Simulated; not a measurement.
# Phonon sideband, S = 12.8

A model of a colour centre with displaced harmonic modes; the modes are chosen for illustration and stand for no material. The left panel shows one vibration and how strongly an electronic transition excites it, the right one the spectrum that follows at 200 K. The transition without any vibration lies at 5.158 eV (dashed).

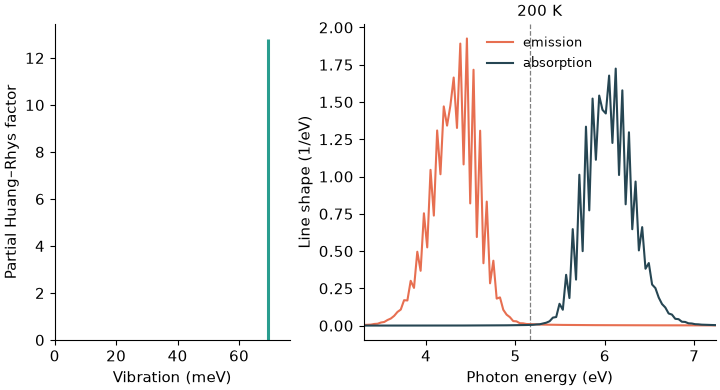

The Huang–Rhys factor is 12.80, the mean number of quanta that the transition leaves behind at low temperature, and the relaxation energy 0.89 eV. At absolute zero the zero-phonon line has a share exp(−12.80) = 2.8 × 10⁻⁶ of the line shape, before the factor of the photon energy that emission and absorption add, so the spectrum is all sideband. Emission peaks at 4.457 eV and absorption at 6.122 eV, on either side of the zero-phonon line.

Values given without a source come from calculations.

Run time: 0.41 s on 1 thread of Arm Neoverse N1, shared host (sum-sidebands (post-processing)).
